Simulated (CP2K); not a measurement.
**doublet [SiF2]+ at USVWN5/def2-TZVP**

Aim: the energy of doublet [SiF2]+. 

The calculation is run with CP2K 2026.2.

2 further runs of the same task are left out: 2 that didn't finish.

### 1 Starting point

[SiF2]+ has 3 atoms, charge +1, and is taken as a doublet. As SMILES of the parent species, `F[Si]F`. Geometry: relaxed at PBE0-D4/def2-TZVP. That shape belongs to the parent species and isn't relaxed for this state.

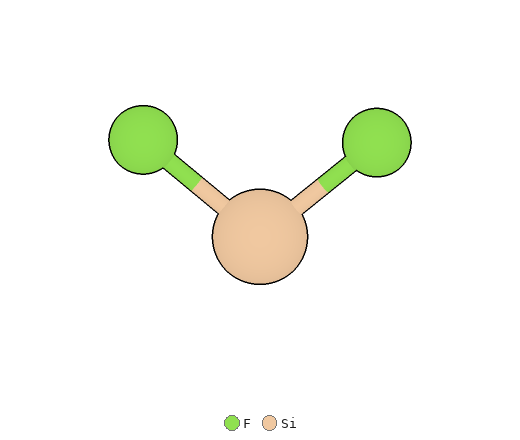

Viewed from a chosen angle; fluorine green, silicon light orange.

### 2 The energy at USVWN5/def2-TZVP

Contents of calc.inp:

```
&global
  project calc
  run_type ENERGY
  print_level MEDIUM
&end
&force_eval
  method Quickstep
  &dft
    basis_set_file_name ./def2_tzvp.basis
    potential_file_name POTENTIAL
    charge 1
    multiplicity 2
    uks T
    &qs
      method GAPW
      eps_default 1.0E-10
    &end
    &mgrid
      cutoff 280
      rel_cutoff 50
      ngrids 4
    &end
    &poisson
      periodic NONE
      poisson_solver MULTIPOLE
    &end
    &scf
      scf_guess ATOMIC
      eps_scf 1.0E-06
      max_scf 30
      &ot
        minimizer CG
        preconditioner FULL_ALL
      &end
      &outer_scf
        eps_scf 1.0E-06
        max_scf 8
      &end
    &end
    &xc
      &xc_functional
        &lda_x
        &end
        &lda_c_vwn
        &end
      &end
    &end
    &print
      &moments
        periodic F
        reference COM
        max_moment 1
      &end
      &mo_cubes
        nlumo 3
        nhomo -1
        write_cube F
      &end
      &lowdin ON
      &end
      &hirshfeld OFF
      &end
    &end
  &end
  &subsys
    &cell
      abc 8 9.4 7.6
      periodic NONE
    &end
    &coord
      UNIT bohr
      F      0.3142615     2.3561105     0.4335032
      Si    -1.1241981    -0.0876833    -0.6237986
      F      0.8099366    -2.2684272     0.1902954
    &end
    &topology
      &center_coordinates
      &end
    &end
    &kind F
      basis_set def2-TZVP
      potential ALL
      lebedev_grid 194
      radial_grid 100
    &end
    &kind Si
      basis_set def2-TZVP
      potential ALL
      lebedev_grid 194
      radial_grid 100
    &end
  &end
&end
```

On the command line:

```
OMP_NUM_THREADS=1 cp2k.psmp -i calc.inp > calc.out 2>&1
```

Standard output:

```text
CP2K| version string:                                       CP2K version 2026.2
[...]
 GLOBAL| Method name                                                        CP2K
[...]
 GLOBAL| Run type                                                         ENERGY
[...]
 DFT| Spin unrestricted (spin-polarized) Kohn-Sham calculation               UKS
 DFT| Multiplicity                                                             2
[...]
 DFT| Charge                                                                   1
[...]
 FUNCTIONAL| LDA_X:
[...]
 FUNCTIONAL| LDA_C_VWN:
[...]
 QS| Method:                                                                GAPW
[...]
 QS| Density cutoff [a.u.]:                                                140.0
[...]
 QS| Relative density cutoff [a.u.]:                                        25.0
[...]
                             - Atoms:                                          3
[...]
                             - Spherical basis functions:                     99
[...]
 Number of electrons:                                                         16
[...]
     1 OT CG       0.15E+00    0.6     0.22649236      -460.5623824045 -4.61E+02
[...]
     8 OT CG       0.20E+00    0.7     0.00000069      -486.5630201464 -5.60E-10
  *** SCF run converged in     8 steps ***
[...]
  Overlap energy of the core charge distribution:               0.00000006045144
  Self energy of the core charge distribution:               -334.78718661432390
  Core Hamiltonian energy:                                   -171.69920254989415
  Hartree energy:                                              47.74760217781043
  Exchange-correlation energy:                                -12.51922495864320
[...]
                     Mulliken Population Analysis
 #  Atom  Element  Kind  Atomic population (alpha,beta) Net charge  Spin moment
       1     F        1         4.574016     4.468492    -0.042508     0.105524
       2     Si       2         6.851861     6.062605     1.085534     0.789257
       3     F        1         4.574123     4.468903    -0.043026     0.105220
 # Total charge and spin       16.000000    15.000000     1.000000     1.000000
[...]
  Dipole moment [Debye]
    X= -0.3628227E+01 Y= -0.2849970E+00 Z= -0.2016955E+01  Total=      4.1609329
[...]
 WARNING : did not converge in ot_eigensolver
 number of iterations          299  exceeded maximum
 current gradient / target gradient   1.2082803737729842E-004  /    1.0000000000000001E-005
[...]
 WARNING : did not converge in ot_eigensolver
 number of iterations          299  exceeded maximum
 current gradient / target gradient   6.1363822754813757E-005  /    1.0000000000000001E-005
[...]
 HOMO - LUMO gap [eV] :    2.705696
 ENERGY| Total FORCE_EVAL ( QS ) energy [hartree]           -486.563020146439840
[...]
```

It took 43 s on 1 thread of Arm Neoverse V1, shared host; peak memory 0.39 GiB.

### 3 What came out

At USVWN5/def2-TZVP:

```
                          quantity          value
                      total energy  -486.56302 Eh
HOMO energy (highest over α and β)      -16.38 eV
 LUMO energy (lowest over α and β)      -14.91 eV
                              ⟨S²⟩          0.751
```
